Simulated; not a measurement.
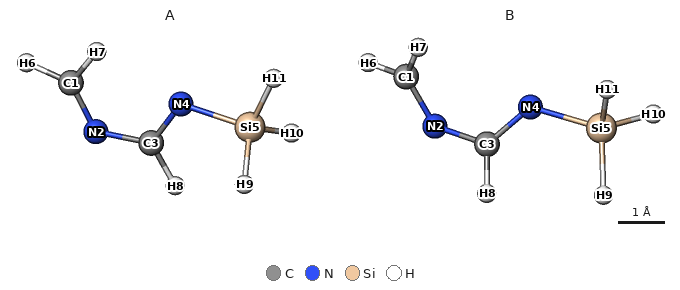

Two geometries of C2H6N2Si, drawn at one scale. One is the start of a relaxation, the other its converged end. Style: ball-and-stick. Shown at a tilt.

Computed with an electronic-structure code, RKS PBE0-D4/6-31G. Set-up: no spin polarisation; force threshold 0.015 eV/Å; at most 40 steps.

**Which one is relaxed?**

Structure B is the relaxed one. The run was meant to prepare an end point of a later path (torsion) calculation, from a guessed geometry; whether the relaxed structure still is that end point isn't judged here. The largest move after the best rigid fit is that of H8, 1.00 Å. Largest moves by element: H 1.00 Å, N 0.37 Å, Si 0.27 Å, C 0.21 Å. Near-neighbour distances that change, for instance: N4–Si5 1.699 → 1.805 Å, Si5–H9 1.447 → 1.514 Å, N2–C3 1.343 → 1.403 Å, C1–H7 1.149 → 1.094 Å. Among the angles between lasting bonds that change: N2–C1–H6 131.2° → 119.1°, C3–N4–Si5 116.9° → 125.1°, H6–C1–H7 110.9° → 118.1°. Among other motions, groups turn about N4–Si5 by about 50°, N2–C3 by about 45°. The energy falls by 96.0 kJ/mol in 16 accepted moves (19 points after the start). Largest force component: 4.3 eV/Å at the start, 0.015 eV/Å at the end. The line search rejected the trial steps at points 10, 13, 16 of the run, counted from 0. The forces were under the threshold at step 17 (counted from 0), but the run went on from there.

Time and hardware: the PBE0-D4/6-31G relaxation behind this (11 atoms in its input) took 71 s (wall time) on one thread (processor not recorded). The command was `dft run input.yaml --threads 1 --pin off --max-ram 2048MiB --backend cpu --events-out ev --progress --plain --runs-dir out`. The program was a development build.
